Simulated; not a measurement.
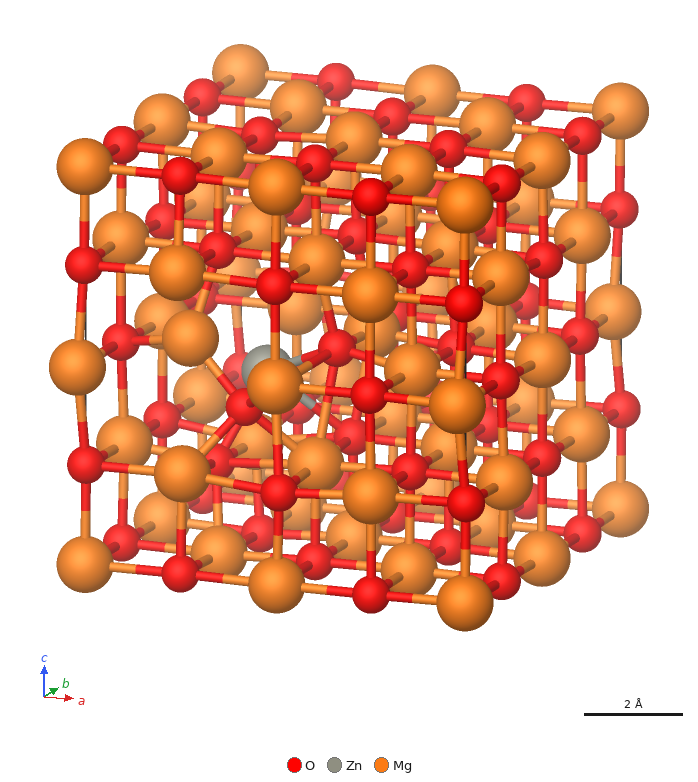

Figure 1. The input geometry (ball-and-stick view of the cell of the calculation, seen slightly off an axis). An atom can appear more than once, as a periodic image.

Single-point calculation, with input and output: ZnMg32O32 (part 1 of 2)

System: ZnMg32O32 (defect cell, 65 atoms in the cell).
Method: DFT, HSE06, PAW, plane waves (unnamed code).

## Log
```
Pseudopotentials: kind: paw
Functional definition: HSE06
  parameter a = 0.25
  parameter omega = 0.11/bohr
  exchange = pbe_x - a*pbe_x_sr(omega) + a*exact_x_sr(omega)
  correlation = pbe_c
Crystal: 65 atoms, lattice volume = 598.823 Å³
Basis set: ecut = 420 eV, 11753 PW (Γ), exchange–correlation on 120×120×120 points (8 copies of the dense FFT grid, shifted against one another)
Bands: 327, of which v1, the nominal top of the filled ones, is band 262 counted from 1 (261 counted from 0)
Symmetry: 1 space group operations
k-points: 1
Non-local potential: O, projectors of the file, l = 0: 2, l = 1: 2, l = 2: 1
Non-local potential: Zn, projectors of the file, l = 0: 2, l = 1: 2, l = 2: 3, l = 3: 1
Non-local potential: Mg, projectors of the file, l = 0: 3, l = 1: 2, l = 2: 1
PAW form: soft (Blöchl's): semilocal exchange-correlation on the pseudo side does not see the compensation charge
PAW frozen core: O, regenerated for the run's functional, and the local potential with it (the file was generated under x = pbe(κ = 0.804, μ = 0.2195149727645171), c = pbe(β = 0.06672455060314922))
PAW frozen core: Zn, regenerated for the run's functional, and the local potential with it (the file was generated under x = pbe(κ = 0.804, μ = 0.2195149727645171), c = pbe(β = 0.06672455060314922))
PAW frozen core: Mg, regenerated for the run's functional, and the local potential with it (the file was generated under x = pbe(κ = 0.804, μ = 0.2195149727645171), c = pbe(β = 0.06672455060314922))
PAW one-centre angular grid: O, 110 points (default); XC on 96 Gauss nodes
PAW one-centre angular grid: Zn, 590 points (default); XC on 64 Gauss nodes
PAW one-centre angular grid: Mg, 110 points (default); XC on 96 Gauss nodes
Initial density: superposition of atomic densities (neutral atoms: chi_scale 0, normalization atom), corrected by the library's trained network
Initial wavefunctions: pseudopotential atomic-orbital guess
Functional: x = pbe(κ = 0.804, μ = 0.2195149727645171), c = pbe(β = 0.06672455060314922), warm-up for x = pbe(κ = 0.804, μ = 0.2195149727645171) + 0.25 (exact − pbe) at short range (hse, ω = 0.20786987370883472 Å⁻¹), c = pbe(β = 0.06672455060314922); HSE06 as pw.x's `hse` composes it (authors' and Libxc's form: `xc: wpbeh`)
SCF iter   1: F=—  HF=-83117.607966 eV  |F-HF|=—  |Δ(HF+E_count)|=         —  Δρ=2.68e-3  dr2=9.21e-2  ethr=1.77e-3  ⟨swp⟩=14.0  Hψ=1540  notcnv=0
preconditioner: auto → none  [insulator: Δε(μ)=3.676 eV  Ē_g=15.650 eV  σ=0.010 eV  W_gap=1.00  n_scr=178 (ndim 8)  ℏωp=24.8 eV  f_vac=0.000  D(μ)=0.00/eV (n_scr^D=0)]
SCF iter   2: F=—  HF=-83117.589147 eV  |F-HF|=—  |Δ(HF+E_count)|=   1.88e-2  Δρ=1.28e-3  dr2=1.10e-2  ethr=1.76e-5  ⟨swp⟩=11.0  Hψ=967  notcnv=0  defer=12
SCF iter   3: F=—  HF=-83117.587831 eV  |F-HF|=—  |Δ(HF+E_count)|=   1.32e-3  Δρ=4.10e-4  dr2=1.39e-3  ethr=2.11e-6  ⟨swp⟩=7.0  Hψ=851  notcnv=0  defer=13
iter 4 solved again at ethr=1.14e-8 eV; its pass at ethr=2.65e-7 eV (dr2=5.99e-5 eV) is discarded
SCF iter   4: F=-83117.587687 eV  HF=-83117.587703 eV  |F-HF|=1.61e-5  |Δ(HF+E_count)|=   1.28e-4  Δρ=1.19e-4  dr2=6.02e-5  ethr=1.14e-8  ⟨swp⟩=5.0  Hψ=1579  notcnv=0  defer=7
SCF 1 stopped early in 4 iterations: F = -83117.587687 eV  dr2 = 6.02e-5
  greatest PAW one-centre occupation: 1.000 electrons in one spin orbital (limit 2), on the Mg atom at site 42 (counted from 0), in its partial waves of l = 1
Initial density: handed on by an earlier stage of this run
Initial wavefunctions: those handed on with the density
Functional: x = pbe(κ = 0.804, μ = 0.2195149727645171) + 0.25 (exact − pbe) at short range (hse, ω = 0.20786987370883472 Å⁻¹), c = pbe(β = 0.06672455060314922); HSE06 as pw.x's `hse` composes it (authors' and Libxc's form: `xc: wpbeh`)
Exchange kernel: α = 0.2500, screened, ω = 0.2079 Å⁻¹, Wigner–Seitz truncation, v(0) = 811.1727 eV·Å³, q-mesh 1×1×1, nearest image of the exchange supercell L = 8.43 Å, pair-density grid 45×45×45, without the augmentation charges, whose exchange is taken in its separable form (sized by the pseudopotential files, 60×60×60 at the most)
Frozen-core exchange: fock
SCF iter   1: F=—  HF=-83124.597384 eV  |F-HF|=—  |Δ(HF+E_count)|=         —  Δρ=9.68e-3  dr2=3.15e-1  ethr=1.15e-7  ⟨swp⟩=10.0  Hψ=1729  notcnv=0
preconditioner: auto → none  [insulator: Δε(μ)=5.197 eV  Ē_g=18.113 eV  σ=0.010 eV  W_gap=1.00  n_scr=178 (ndim 8)  ℏωp=24.8 eV  f_vac=0.000  D(μ)=0.00/eV (n_scr^D=0)]
SCF iter   2: F=—  HF=-83124.489474 eV  |F-HF|=—  |Δ(HF+E_count)|=   1.08e-1  Δρ=4.08e-3  dr2=5.12e-2  ethr=1.15e-7  ⟨swp⟩=5.0  Hψ=1339  notcnv=0
SCF iter   3: F=—  HF=-83124.599695 eV  |F-HF|=—  |Δ(HF+E_count)|=   1.10e-1  Δρ=2.76e-3  dr2=2.58e-2  ethr=1.15e-7  ⟨swp⟩=6.0  Hψ=1344  notcnv=0
SCF iter   4: F=—  HF=-83124.591481 eV  |F-HF|=—  |Δ(HF+E_count)|=   8.21e-3  Δρ=5.48e-4  dr2=1.26e-3  ethr=1.15e-7  ⟨swp⟩=4.0  Hψ=1072  notcnv=0
SCF iter   5: F=—  HF=-83124.593612 eV  |F-HF|=—  |Δ(HF+E_count)|=   2.13e-3  Δρ=3.49e-4  dr2=5.43e-4  ethr=1.15e-7  ⟨swp⟩=7.0  Hψ=839  notcnv=0
SCF iter   6: F=—  HF=-83124.593439 eV  |F-HF|=—  |Δ(HF+E_count)|=   1.73e-4  Δρ=1.05e-4  dr2=8.81e-5  ethr=9.89e-8  ⟨swp⟩=4.0  Hψ=714  notcnv=0
SCF iter   7: F=-83124.593417 eV  HF=-83124.593418 eV  |F-HF|=1.51e-6  |Δ(HF+E_count)|=   2.07e-5  Δρ=2.45e-5  dr2=2.63e-5  ethr=1.22e-8  ⟨swp⟩=4.0  Hψ=691  notcnv=0
SCF 2 stopped early in 7 iterations: F = -83124.593417 eV  dr2 = 2.63e-5
  Residual-converged pass: ⟨swp⟩=4.0  Hψ=903  notcnv=0  max |occ|·‖R‖ = 4.8e-6 eV (tolerance 6.7e-6 eV)  dr2=2.63e-5  dr2_onsite=9.51e-7  max |Δocc| = 0.0e0
  greatest PAW one-centre occupation: 1.001 electrons in one spin orbital (limit 2), on the Mg atom at site 42 (counted from 0), in its partial waves of l = 1
hybrid outer 1: dexx = +1.253e-1 eV, tail = 5.96e-4 eV
SCF iter   1: F=—  HF=-83124.591112 eV  |F-HF|=—  |Δ(HF+E_count)|=         —  Δρ=4.19e-5  dr2=6.51e-6  ethr=5.69e-7  ⟨swp⟩=12.0  Hψ=772  notcnv=0
preconditioner: auto → none  [insulator: Δε(μ)=5.138 eV  Ē_g=18.084 eV  σ=0.010 eV  W_gap=1.00  n_scr=178 (ndim 8)  ℏωp=24.8 eV  f_vac=0.000  D(μ)=0.00/eV (n_scr^D=0)]
SCF iter   2: F=—  HF=-83124.591119 eV  |F-HF|=—  |Δ(HF+E_count)|=   7.00e-6  Δρ=1.93e-5  dr2=1.08e-6  ethr=1.17e-9  ⟨swp⟩=6.0  Hψ=1140  notcnv=0
SCF iter   3: F=—  HF=-83124.591119 eV  |F-HF|=—  |Δ(HF+E_count)|=   2.47e-8  Δρ=9.00e-6  dr2=1.76e-7  ethr=1.74e-10  ⟨swp⟩=4.0  Hψ=704  notcnv=0
SCF iter   4: F=-83124.591119 eV  HF=-83124.591119 eV  |F-HF|=7.83e-9  |Δ(HF+E_count)|=   3.94e-7  Δρ=3.98e-6  dr2=4.05e-8  ethr=2.93e-11  ⟨swp⟩=9.0  Hψ=968  notcnv=0  defer=3
SCF 3 converged in 4 iterations: F = -83124.591119 eV  dr2 = 4.05e-8
  Residual-converged pass: ⟨swp⟩=3.0  Hψ=599  notcnv=0  max |occ|·‖R‖ = 2.4e-6 eV (tolerance 2.5e-6 eV)  dr2=4.05e-8  dr2_onsite=1.05e-8  max |Δocc| = 0.0e0
```

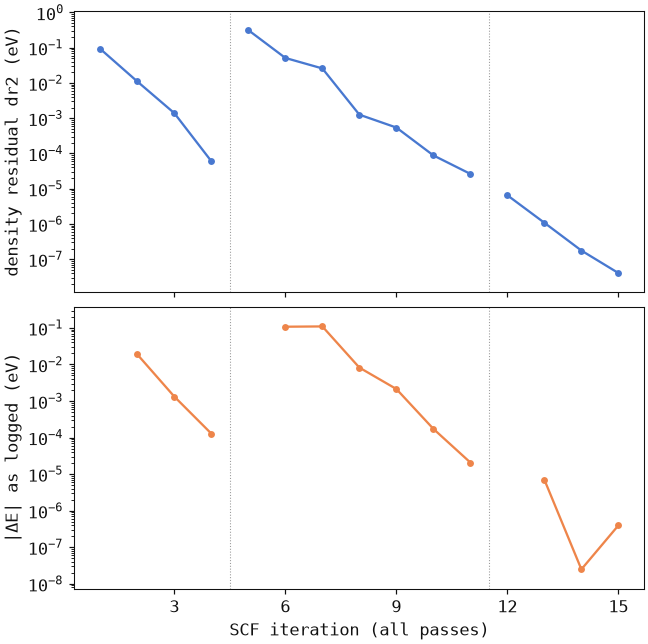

Figure 2. Convergence of the self-consistent field: density residual dr2 and size of the energy change against the SCF iteration. The run starts with a semilocal functional; after that each stretch between dotted lines is one SCF of the hybrid functional between two exact rebuilds of the exchange operator by the outer loop. Early passes are stopped at a loose threshold. The passes take 4, 7 and 4 iterations.

```
hybrid outer 2: dexx = +2.549e-6 eV, tail = 1.84e-7 eV, Δε = 3.36e-3 eV (about 1.12e-4 eV left of the loop's levels), ΔF = 6.79e-3 eV/Å (tail 7.50e-4)
NSCF: frozen V_eff on 1 k-points
hybrid SCF converged: 2 outer / 11 inner (+4 warm-up), last move |dexx| = 2.55e-6 eV, tail = 1.84e-7 eV
Stability not checked: this state was not tested for a lower state beside it, because the functional holds exact exchange (a hybrid, or Hartree-Fock), whose exchange loop this test does not read (fock_operator; see scf.lower_state_search)
Free energy (F): -83124.591119 eV
Harris-Foulkes:  -83124.591119 eV  (|F-HF|=7.83e-9)
Internal energy: -83124.591119 eV  (E = F + TS)
E sigma→0 (E₀):  -83124.591119 eV
Fermi energy:    11.534876 eV
--- Per-component energies (eV) ---
  E_band       = -10681.879586
  E_kinetic    = 8387.273001
  E_local      = -52899.375517  (includes V_loc(G=0)·N_el)
  E_nonlocal   = 5136.651792
  E_hartree    = 18522.100128
  E_xc         = -2833.546658
  E_vxc        = -3501.904383  (∫ρ·V_xc dr)
  E_exx        = -2332.742923  (= α·E_x^exact, valence–valence)
  E_paw        = -14579.614435  (= ΣΔE_a)
  E_vpaw       = -183.324874  (= ΣTr[D̂ρ^β])
  E_aug_tail   = 0.079405  (compensation charges beyond the density's cutoff)
  E_ewald      = -42524.087265
  E_core_change = -1.328645  (= ΣΔE_core)
  E_smearing   = -0.000000  (= −TS)
  E_closure    = -0.000002  (closes the sum)
  Σ components = -83124.591119   (vs F -83124.591119, Δ=1.46e-11)
--- Forces (eV/Å), atoms counted from 1 ---
  atom   1  O     -0.00277205    -0.01759598    -0.03297712
  atom   2  O     -0.04665914     0.05079950     0.04894528
  atom   3  O     -0.01259522     0.03371733     0.04459731
  atom   4  O      0.00838702    -0.00801952    -0.01109648
  atom   5  O      0.02944854    -0.01766041     0.00235822
  atom   6  O      0.01025654     0.00437044    -0.01014511
  atom   7  O     -0.04531301     0.03170835     0.01134488
  atom   8  O     -0.03809229     0.00462547    -0.04658700
  atom   9  O      0.07674412     0.00158007     0.01549918
  atom  10  O     -0.00893230     0.00010004     0.00070849
  atom  11  O     -0.03648318     0.02048909     0.00755421
  atom  12  O      0.01383538     0.00810702     0.00825828
  atom  13  O      0.02912231     0.09255054     0.03288331
  atom  14  O      0.00663896    -0.00920458    -0.01683787
  atom  15  O      0.01528028    -0.06634893     0.00903408
  atom  16  O     -0.00399005    -0.01095313     0.00536012
  atom  17  O     -0.02171367    -0.00363879     0.01747834
  atom  18  O      0.00772156     0.02143997    -0.01323242
  atom  19  O     -0.01919662    -0.00998298     0.01770417
  atom  20  O      0.06724483    -0.04540169    -0.06206439
  atom  21  O     -0.00314084    -0.00871698    -0.00343790
  atom  22  O     -0.01708163    -0.01324920     0.01873940
  atom  23  O      0.01223583     0.02122330    -0.01153954
  atom  24  O     -0.03539729     0.09205873    -0.02533952
  atom  25  O     -0.01295699     0.00505858    -0.08046104
  atom  26  O     -0.00642459    -0.06555029    -0.00976244
  atom  27  O     -0.00258323     0.01753398     0.03147797
  atom  28  O     -0.01080994     0.00752863    -0.00666513
  atom  29  O      0.04534850     0.00533935     0.03370052
  atom  30  O      0.01413539    -0.01112359    -0.00367854
  atom  31  O     -0.00443496     0.00154414     0.00635283
  atom  32  O     -0.06708845     0.02232494     0.06166521
  atom  33  Zn     0.12605592    -0.17774593    -0.12649884
  atom  34  Mg    -0.00727641    -0.00015293    -0.01062613
  atom  35  Mg     0.04190613    -0.03523667     0.01515917
  atom  36  Mg    -0.01521914     0.00628945    -0.00657250
  atom  37  Mg    -0.14950778     0.06648797     0.02614152
  atom  38  Mg     0.00839695    -0.01012652     0.04845244
  atom  39  Mg    -0.03575157     0.03068409    -0.06358174
  atom  40  Mg     0.01034223     0.00996286    -0.02229491
  atom  41  Mg     0.13826894    -0.03060139     0.05019275
  atom  42  Mg    -0.01919824     0.01203722     0.04776785
  atom  43  Mg     0.00544968    -0.19627449    -0.00551946
  atom  44  Mg     0.00006308    -0.00538383    -0.01581672
  atom  45  Mg    -0.03824023     0.15908443     0.03387660
  atom  46  Mg     0.01219673    -0.00059771    -0.01320294
  atom  47  Mg    -0.04783156     0.01285641     0.01975486
  atom  48  Mg     0.00215908     0.00112107    -0.00009531
  atom  49  Mg     0.02115514    -0.00747295    -0.00256472
  atom  50  Mg     0.06347527     0.03096053     0.03465689
  atom  51  Mg    -0.01673579    -0.03255626    -0.03413222
  atom  52  Mg    -0.04923871    -0.02712548    -0.14208108
  atom  53  Mg    -0.02640308     0.06544718     0.15501085
  atom  54  Mg    -0.04677196    -0.01168208    -0.01392146
  atom  55  Mg     0.01309509     0.00062653     0.01313712
  atom  56  Mg     0.02449771     0.01094163    -0.01286529
  atom  57  Mg     0.00785771     0.00510295     0.01821988
  atom  58  Mg     0.03001306     0.01469911    -0.06693321
  atom  59  Mg    -0.03896357     0.00393030     0.04327755
  atom  60  Mg    -0.01093783    -0.01266430    -0.00133614
  atom  61  Mg    -0.00234396    -0.00289332     0.00443373
  atom  62  Mg    -0.01713842    -0.09101358     0.01315873
  atom  63  Mg     0.06348619     0.01459680    -0.02206110
```

A run of the HSE06 single point behind this (65 atoms in its input) took 47 s on one NVIDIA H100 GPU, with 2 threads of AMD EPYC 7R13. The command was `dft run in.yaml --threads 2 --pin off --max-ram 30400MiB --runs-dir r --events-out ev --progress --plain --backend cuda --devices 0, --max-vram 18GiB`. The host was shared, and the unnamed code was a development build.
